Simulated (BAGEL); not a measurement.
# CCl2F (dichlorofluoromethyl radical): UHF/def2-SVPD (density fitting with qzvpp-jkfit)

What is the electronic atomisation energy of CCl2F (dichlorofluoromethyl radical) at UHF/def2-SVPD (density fitting with qzvpp-jkfit)? 

Program for the calculation: BAGEL 1.2.2.

13 further runs of the same task are left out: 13 set aside as unsound or not needed.

## 1. The system as given

The species is CCl2F (4 atoms), meant as a doublet with charge 0. SMILES: `F[C](Cl)Cl`. The coordinates come from a PBE0-D4/def2-TZVP relaxation.

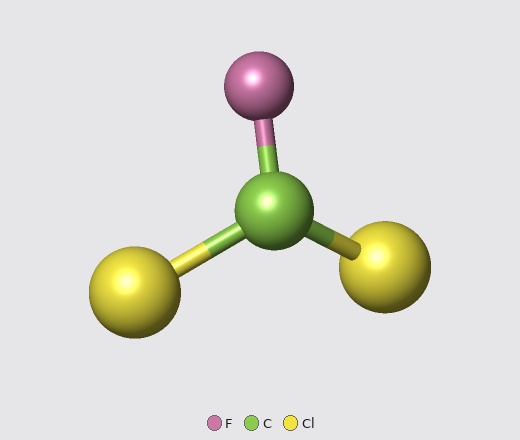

Viewed from a chosen angle; fluorine pink, carbon green, chlorine yellow.

## 2. The energy at UHF/def2-SVPD (density fitting with qzvpp-jkfit)

calc.json reads:

```json
{ "bagel" : [

{
  "title" : "molecule",
  "basis" : "def2-svpd.json",
  "df_basis" : "qzvpp-jkfit",
  "angstrom" : true,
  "geometry" : [
    { "atom" : "F", "xyz" : [       1.205900,      -0.078500,       0.647400 ] },
    { "atom" : "C", "xyz" : [      -0.037200,       0.107600,       0.242900 ] },
    { "atom" : "Cl", "xyz" : [      -0.933800,      -1.339900,       0.108000 ] },
    { "atom" : "Cl", "xyz" : [      -0.179400,       1.250500,      -1.018500 ] }
  ]
},

{
  "title" : "uhf",
  "nopen" : 1
},

{
  "title" : "print",
  "file" : "orbitals.molden",
  "orbitals" : true
}

]}
```

The basis set def2-SVPD is read from a file made from the Basis Set Exchange's data (not shown).

The run is started by

```console
$ BAGEL_NUM_THREADS=1 BAGEL calc.json > calc.out
```

Standard output:

```text
* using 1 threads per process

  ===============================================================
  ===============================================================

  *** Geometry ***

  { "atom" : "F", "xyz" : [      2.278821,     -0.148344,      1.223409 ] },
  { "atom" : "C", "xyz" : [     -0.070298,      0.203335,      0.459014 ] },
  { "atom" : "Cl", "xyz" : [     -1.764626,     -2.532044,      0.204090 ] },
  { "atom" : "Cl", "xyz" : [     -0.339017,      2.363103,     -1.924686 ] },

  Number of auxiliary basis functions:      408

  Since a DF basis is specified, we compute 2- and 3-index integrals:
    o Being stored without compression. Storage requirement is 0.031 GB

  Number of basis functions:       97
  Number of electrons      :       49

    * METHOD: MOLECULE                             0.22

  *** Open-shell HF ***

  === Nuclear Repulsion ===
   200.8572175842

      * DIIS with orbital gradients will be used.

  === UHF iteration (def2-svpd.json) ===
      0      -1055.65311980          0.03338944           0.16
      1      -1055.76967423          0.02619458           0.16
      2      -1055.81869751          0.01678338           0.16
[... 16 lines of this table left out ...]
     19      -1055.85688271          0.00000001           0.13
    * SCF iteration converged.

    * S^2 (UHF) is 0.7619

    * Permanent dipole moment:
           (    0.204818,    -0.036321,     0.053361) a.u.

    * METHOD: UHF                                  3.13

    * METHOD: PRINT                                0.03

  ===============================================================
```

Wall time 5.1 s (1 thread of AMD EPYC 7R13 (Zen 3), shared host); peak memory 0.11 GiB.

## 3. The C atom at the same level

calc.json reads:

```json
{ "bagel": [

{
  "title": "molecule",
  "basis": "def2-svpd.json",
  "df_basis": "qzvpp-jkfit",
  "angstrom": true,
  "geometry": [
    { "atom": "C", "xyz": [    0.000000,    0.000000,    0.000000 ] }
  ]
},
{
  "title": "uhf",
  "charge": 0,
  "nopen": 2
},
{
  "title": "print",
  "file": "orbitals.molden",
  "orbitals": true
}

]}
```

The basis set def2-SVPD is read from a file made from the Basis Set Exchange's data (not shown).

The run is started by

```console
$ BAGEL_NUM_THREADS=1 BAGEL calc.json > calc.out
```

Standard output:

```text
* using 1 threads per process

  ===============================================================
  ===============================================================

  *** Geometry ***

  { "atom" : "C", "xyz" : [      0.000000,      0.000000,      0.000000 ] },

  Number of auxiliary basis functions:       75

  Since a DF basis is specified, we compute 2- and 3-index integrals:
    o Being stored without compression. Storage requirement is 0.000 GB

  Number of basis functions:       20
  Number of electrons      :        6

    * METHOD: MOLECULE                             0.02

  *** Open-shell HF ***

  === Nuclear Repulsion ===
     0.0000000000

      * DIIS with orbital gradients will be used.

  === UHF iteration (def2-svpd.json) ===
      0        -37.62529194          0.01364202           0.00
      1        -37.64297078          0.00539673           0.00
      2        -37.64556314          0.00232432           0.00
      3        -37.64624026          0.00013509           0.00
      4        -37.64625248          0.00002641           0.00
      5        -37.64625330          0.00000531           0.00
      6        -37.64625335          0.00000033           0.00
      7        -37.64625335          0.00000002           0.00
      8        -37.64625335          0.00000001           0.00
    * SCF iteration converged.

    * S^2 (UHF) is 2.0102

    * Permanent dipole moment:
           (    0.000000,     0.000000,    -0.000000) a.u.

    * METHOD: UHF                                  0.03

    * METHOD: PRINT                                0.00

  ===============================================================
```

It took 1.7 s on 1 thread of AMD EPYC 7R13 (Zen 3), shared host; peak memory 0.076 GiB.

## 4. The Cl atom

input.json reads:

```json
{ "bagel": [

{
  "title": "molecule",
  "basis": "def2-svpd.json",
  "df_basis": "qzvpp-jkfit",
  "angstrom": "true",
  "geometry": [
    { "atom": "Cl", "xyz": [    0.000000,    0.000000,    0.000000 ] }
  ]
},
{ "title": "uhf", "nopen": 1 },
{ "title": "print", "file": "orbitals.molden", "orbitals": "true" }

]}
```

The basis set def2-SVPD is read from a file made from the Basis Set Exchange's data (not shown).

The run is started by

```console
$ BAGEL_NUM_THREADS=1 BAGEL input.json > input.out
```

Standard output:

```text
* using 1 threads per process

  ===============================================================
  ===============================================================

  *** Geometry ***

  { "atom" : "Cl", "xyz" : [      0.000000,      0.000000,      0.000000 ] },

  Number of auxiliary basis functions:      128

  Since a DF basis is specified, we compute 2- and 3-index integrals:
    o Being stored without compression. Storage requirement is 0.001 GB

  Number of basis functions:       27
  Number of electrons      :       17

    * METHOD: MOLECULE                             0.02

  *** Open-shell HF ***

  === Nuclear Repulsion ===
     0.0000000000

      * DIIS with orbital gradients will be used.

  === UHF iteration (def2-svpd.json) ===
      0       -459.31592293          0.00900122           0.00
      1       -459.32528150          0.00248146           0.00
      2       -459.32608710          0.00062772           0.00
      3       -459.32617524          0.00020200           0.00
      4       -459.32618369          0.00004038           0.00
      5       -459.32618395          0.00000255           0.00
      6       -459.32618396          0.00000022           0.00
      7       -459.32618396          0.00000009           0.00
      8       -459.32618396          0.00000003           0.00
      9       -459.32618396          0.00000000           0.00
    * SCF iteration converged.

    * S^2 (UHF) is 0.7570

    * Permanent dipole moment:
           (   -0.000000,     0.000000,    -0.000000) a.u.

    * METHOD: UHF                                  0.05

    * METHOD: PRINT                                0.00

  ===============================================================
```

It took 1.6 s on 1 thread of AMD EPYC 7R13 (Zen 3), shared host; peak memory 0.076 GiB.

## 5. The F atom

hf.json reads:

```json
{ "bagel": [

{
  "title": "molecule",
  "basis": "def2-svpd.json",
  "df_basis": "qzvpp-jkfit",
  "angstrom": true,
  "geometry": [
    { "atom": "F", "xyz": [       0.000000,       0.000000,       0.000000 ] }
  ]
},

{ "title": "uhf", "charge": 0, "nopen": 1 },

{ "title": "print", "file": "orbitals.molden", "orbitals": true }

]}
```

The basis set def2-SVPD is read from a file made from the Basis Set Exchange's data (not shown).

The run is started by

```console
$ BAGEL_NUM_THREADS=1 BAGEL hf.json > hf.out
```

Standard output:

```text
* using 1 threads per process

  ===============================================================
  ===============================================================

  *** Geometry ***

  { "atom" : "F", "xyz" : [      0.000000,      0.000000,      0.000000 ] },

  Number of auxiliary basis functions:       77

  Since a DF basis is specified, we compute 2- and 3-index integrals:
    o Being stored without compression. Storage requirement is 0.000 GB

  Number of basis functions:       23
  Number of electrons      :        9

    * METHOD: MOLECULE                             0.01

  *** Open-shell HF ***

  === Nuclear Repulsion ===
     0.0000000000

      * DIIS with orbital gradients will be used.

  === UHF iteration (def2-svpd.json) ===
      0        -99.25847360          0.04156574           0.00
      1        -99.28529002          0.01670731           0.00
      2        -99.28888372          0.00649565           0.00
      3        -99.28948670          0.00066930           0.00
      4        -99.28953052          0.00012903           0.00
      5        -99.28953482          0.00000645           0.00
      6        -99.28953499          0.00000191           0.00
      7        -99.28953502          0.00000076           0.00
      8        -99.28953502          0.00000018           0.00
      9        -99.28953502          0.00000001           0.00
    * SCF iteration converged.

    * S^2 (UHF) is 0.7536

    * Permanent dipole moment:
           (    0.000000,     0.000000,    -0.000000) a.u.

    * METHOD: UHF                                  0.02

    * METHOD: PRINT                                0.00

  ===============================================================
```

Run time: 1.3 s. Hardware: 1 thread of AMD EPYC 7R13 (Zen 3), shared host; peak memory 0.076 GiB.

## 6. Summary of results

At UHF/def2-SVPD (density fitting with qzvpp-jkfit):

| quantity | value |
| --- | --- |
| molecule: total energy | -1055.85688 Eh |
| molecule: dipole moment | 0.55 D |
| molecule: ⟨S²⟩ | 0.762 |
| C atom: total energy | -37.64625 Eh |
| C atom: dipole moment | 0.00 D |
| C atom: ⟨S²⟩ | 2.010 |
| Cl atom: total energy | -459.32618 Eh |
| Cl atom: dipole moment | 0.00 D |
| Cl atom: ⟨S²⟩ | 0.757 |
| F atom: total energy | -99.28954 Eh |
| F atom: dipole moment | 0.00 D |
| F atom: ⟨S²⟩ | 0.754 |
| electronic atomisation energy | 7.312 eV |

**Reading.** Taking the molecule apart into free atoms costs 7.31 eV (706 kJ/mol), before zero-point energy and without spin-orbit coupling. Hartree–Fock lacks the correlation of the bonding pairs, which as a rule makes this value much too low; in minimal bases other errors can mask that.
